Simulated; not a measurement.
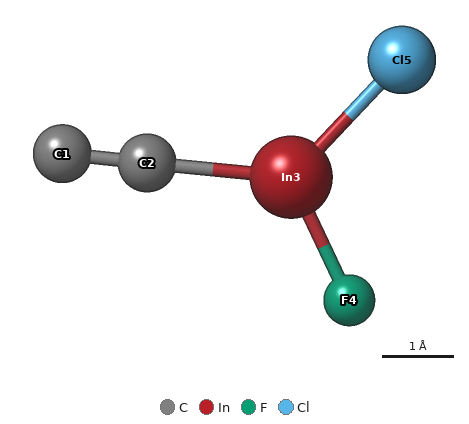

*The input geometry (ball-and-stick view, seen on its broad side; atoms are numbered from 1 in the order of the input). Sticks mark near contacts.*

Bond lengths as drawn: Cl–In 2.29 Å, C–C 1.21 Å, C–In 2.05 Å and F–In 1.93 Å.

# C$_{2}$ClFIn: geometry relaxation

The run: geometry relaxation of C$_{2}$ClFIn, multiplicity 2. Method and program: PBE0/def2-SVP, UKS, core potentials def2-SVP.

Figures and captions count atoms from 1; the log counts them from 0 in places.

## The program's output
```
The last accepted step is kept in runs//last_step.txt (removed where the run ends without a failure and the disk answers)
Functional definition: PBE0
  name "PBE0"
  parameter a = 0.25
  parameter kappa = 0.804
  parameter beta = 0.06672455060314922
  exchange = (1 - a)*pbe_x(kappa = kappa, mu = beta*pi^2/3) + a*exact_x
  correlation = pbe_c(beta = beta)
1004 factors; integrals over basis functions are off by at most 2.2e-4 eV
mean field evaluation 1: about -22449.9273 eV, gradient 4.5e1 eV
mean field evaluation 2: about -22286.3072 eV, gradient 1.2e2 eV
mean field evaluation 4: about -22462.4340 eV, gradient 2.6e1 eV
mean field evaluation 8: about -22466.8884 eV, gradient 9.0e-1 eV
mean field evaluation 16: about -22466.9478 eV, gradient 2.2e-3 eV
mean field evaluation 32: about -22466.9478 eV, gradient 1.4e-5 eV
mean field -22466.94783819 eV, -825.6451044094 hartree, gradient 1.4e-5 eV, S^2 0.787714; 4 other end points of the search recorded, 0 dependent functions left out
the calculation of the forces begins
reference -22466.94787258 eV, -825.6451056731 hartree; 30, 29 occupied and 56, 57 virtual orbitals, 1004 factors
relax step   1: F+E_penalty+E_count = -22466.94783819 eV  Δ(F+E_penalty+E_count) = +0.000e0 eV  max|allowed force component| = 1.550e0 eV/Å  Δτ_max = 0.0000 Å  (97 SCF iters, accepted)
these checks for a lower state are left out or cut short: starts, cluster_reference, orbital_swaps, neighbouring_geometries, increment
1004 factors; integrals over basis functions are off by at most 2.4e-4 eV
mean field -22466.97610023 eV, -825.6461430201 hartree, gradient 1.9e-5 eV, S^2 0.792256; 0 other end points of the search recorded, 0 dependent functions left out
the calculation of the forces begins
reference -22466.97613451 eV, -825.6461442799 hartree; 30, 29 occupied and 56, 57 virtual orbitals, 1004 factors
relax step   2: F+E_penalty+E_count = -22466.97610023 eV  Δ(F+E_penalty+E_count) = -2.826e-2 eV  max|allowed force component| = 8.077e-2 eV/Å  Δτ_max = 0.0353 Å  (52 SCF iters, accepted)
these checks for a lower state are left out or cut short: starts, cluster_reference, orbital_swaps, neighbouring_geometries, increment
1004 factors; integrals over basis functions are off by at most 2.4e-4 eV
mean field -22466.97670243 eV, -825.6461651506 hartree, gradient 1.6e-5 eV, S^2 0.792255; 0 other end points of the search recorded, 0 dependent functions left out
the calculation of the forces begins
reference -22466.97673670 eV, -825.6461664098 hartree; 30, 29 occupied and 56, 57 virtual orbitals, 1004 factors
relax step   3: F+E_penalty+E_count = -22466.97670243 eV  Δ(F+E_penalty+E_count) = -6.022e-4 eV  max|allowed force component| = 1.382e-2 eV/Å  Δτ_max = 0.0151 Å  (40 SCF iters, accepted)
these checks for a lower state are left out or cut short: starts, cluster_reference, orbital_swaps, neighbouring_geometries, increment
1004 factors; integrals over basis functions are off by at most 2.4e-4 eV
mean field -22466.97673167 eV, -825.6461662250 hartree, gradient 1.8e-5 eV, S^2 0.792219; 0 other end points of the search recorded, 0 dependent functions left out
the calculation of the forces begins
reference -22466.97676593 eV, -825.6461674839 hartree; 30, 29 occupied and 56, 57 virtual orbitals, 1004 factors
relax step   4: F+E_penalty+E_count = -22466.97673167 eV  Δ(F+E_penalty+E_count) = -2.923e-5 eV  max|allowed force component| = 4.657e-3 eV/Å  Δτ_max = 0.0040 Å  (39 SCF iters, accepted)
1004 factors; integrals over basis functions are off by at most 2.4e-4 eV
mean field evaluation 64: about -22466.9314 eV, gradient 1.7e-1 eV
mean field evaluation 96: about -22466.1853 eV, gradient 8.4e0 eV
```

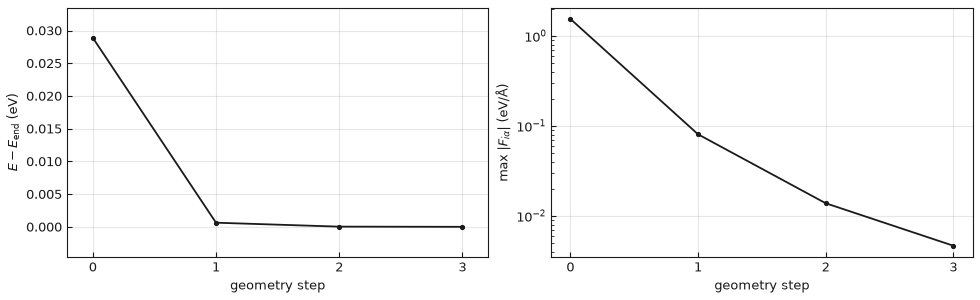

*Progress of the relaxation, step by step (the first geometry is step 0 here and step 1 in the log).*

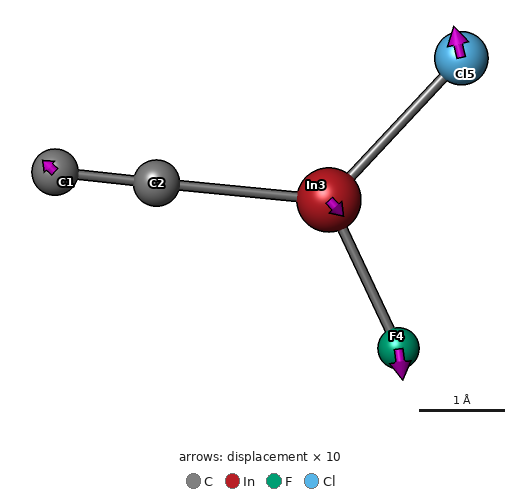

*The starting structure with the displacements as pink arrows, magnified 10 times (ball-and-stick view, seen on its broad side). The two geometries are laid on each other by the best rigid fit.*

Cl5 moves most after the best rigid fit: 0.040 Å. By element the largest moves are Cl 0.040 Å, F 0.039 Å, In 0.027 Å, C 0.022 Å. Among the contacts that change: In3–Cl5 2.293 → 2.318 Å, C2–In3 2.048 → 2.067 Å, C1–C2 1.206 → 1.224 Å, In3–F4 1.933 → 1.945 Å. Among the angles that change: C2–In3–Cl5 127.6° → 125.5°, F4–In3–Cl5 111.7° → 113.8°. The energy falls by 0.029 eV in 3 geometry steps. The largest force component goes from 1.6 to 0.0047 eV/Å. (Atoms are counted from 1 in the order of the input.)

```
mean field -22466.97673167 eV, -825.6461662250 hartree, gradient 1.8e-5 eV, S^2 0.792219; 5 other end points of the search recorded, 0 dependent functions left out
the calculation of the forces begins
reference -22466.97676593 eV, -825.6461674839 hartree; 30, 29 occupied and 56, 57 virtual orbitals, 1004 factors
Total energy: -22466.97676593 eV, -825.6461674839 hartree
Atom 0 at     1.102204     0.354497     1.709593 Å, force    -0.001051    -0.000902    -0.000800 eV/Å
Atom 1 at     0.440313     0.124669     0.705408 Å, force     0.001505     0.002112     0.000056 eV/Å
Atom 2 at    -0.673124    -0.254705    -0.993818 Å, force    -0.001675    -0.004657     0.002865 eV/Å
Atom 3 at    -1.792021    -1.840552    -1.115391 Å, force     0.001144     0.002188    -0.000618 eV/Å
Atom 4 at    -0.738772     1.083691    -2.885592 Å, force     0.000077     0.001259    -0.001502 eV/Å
Dipole moment:     0.250445     0.183140     0.253425 e Å
```

## Trajectory as extended XYZ (Å, eV, eV/Å), 4 frames, from step=1 to step=4
```
5
Properties=species:S:1:pos:R:3:forces:R:3 step=1 energy=-22466.94784
C     1.0883    0.3403    1.7008    1.0118   0.3397   1.5503
C     0.4389    0.1201    0.7087   -0.8377  -0.2653  -1.3048
In   -0.6558   -0.2357   -0.9847    0.0010  -0.0587   0.0796
F    -1.7736   -1.8066   -1.1237   -0.1842  -0.2782   0.0023
Cl   -0.7592    1.0495   -2.8809    0.0092   0.2624  -0.3274
5
Properties=species:S:1:pos:R:3:forces:R:3 step=2 energy=-22466.97610
C     1.1018    0.3482    1.7171    0.0017  -0.0008   0.0046
C     0.4414    0.1218    0.7113    0.0061   0.0167  -0.0102
In   -0.6673   -0.2471   -0.9923   -0.0328   0.0119  -0.0803
F    -1.7873   -1.8330   -1.1160    0.0095   0.0104   0.0051
Cl   -0.7500    1.0778   -2.8999    0.0155  -0.0382   0.0808
5
Properties=species:S:1:pos:R:3:forces:R:3 step=3 energy=-22466.97670
C     1.1019    0.3529    1.7111   -0.0069  -0.0032  -0.0093
C     0.4403    0.1239    0.7064    0.0119   0.0090   0.0115
In   -0.6717   -0.2525   -0.9938   -0.0128  -0.0138  -0.0070
F    -1.7907   -1.8388   -1.1151    0.0049   0.0071   0.0003
Cl   -0.7412    1.0821   -2.8884    0.0028   0.0009   0.0044
5
Properties=species:S:1:pos:R:3:forces:R:3 step=4 energy=-22466.97673
C     1.1022    0.3545    1.7096   -0.0011  -0.0009  -0.0008
C     0.4403    0.1247    0.7054    0.0015   0.0021   0.0001
In   -0.6731   -0.2547   -0.9938   -0.0017  -0.0047   0.0029
F    -1.7920   -1.8406   -1.1154    0.0011   0.0022  -0.0006
Cl   -0.7388    1.0837   -2.8856    0.0001   0.0013  -0.0015
```

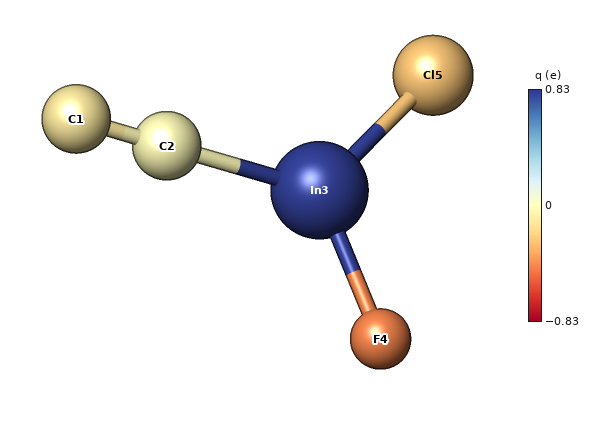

*Mulliken charges, as the colour of each atom (ball-and-stick view, seen at a tilt; atoms are numbered from 1 in the order of the input).*

By element: C −0.10 to −0.02, In +0.79, F −0.43 and Cl −0.24 e.

The run was set up as follows.

## Input file
```yaml
crystal:
  periodic: [false, false, false]
  atoms:
    - symbol: C
      position_ang: [1.088300, 0.340300, 1.700800]
    - symbol: C
      position_ang: [0.438900, 0.120100, 0.708700]
    - symbol: In
      position_ang: [-0.655800, -0.235700, -0.984700]
    - symbol: F
      position_ang: [-1.773600, -1.806600, -1.123700]
    - symbol: Cl
      position_ang: [-0.759200, 1.049500, -2.880900]
basis:
  gaussian: {orbitals: def2-SVP}
magnetization: {spin_polarized: true, initial_magnetization: 1}
hamiltonian: {xc: {name: PBE0}}
relax: {}
```

Run as:
```bash
dft run input.yaml --threads 1 --pin off --max-ram 3480MiB --events-out events.jsonl --progress --plain --runs-dir runs
```

## Key numbers

```json
{"quantity": "outcome", "value": "converged"}
{"quantity": "total energy", "value": "−825.646167 hartree"}
{"quantity": "basis functions", "value": "86"}
{"quantity": "largest force", "value": "0.006 eV/Å"}
{"quantity": "⟨S²⟩", "value": "0.792"}
{"quantity": "SCF solution under orbital rotations", "value": "stable"}
{"quantity": "dipole moment", "value": "1.92 D"}
{"quantity": "hardware", "value": "1 thread of Arm Neoverse V2, 112 GiB of memory available, shared host"}
{"quantity": "wall time", "value": "45 s"}
{"quantity": "peak memory", "value": "0.26 GiB"}
```
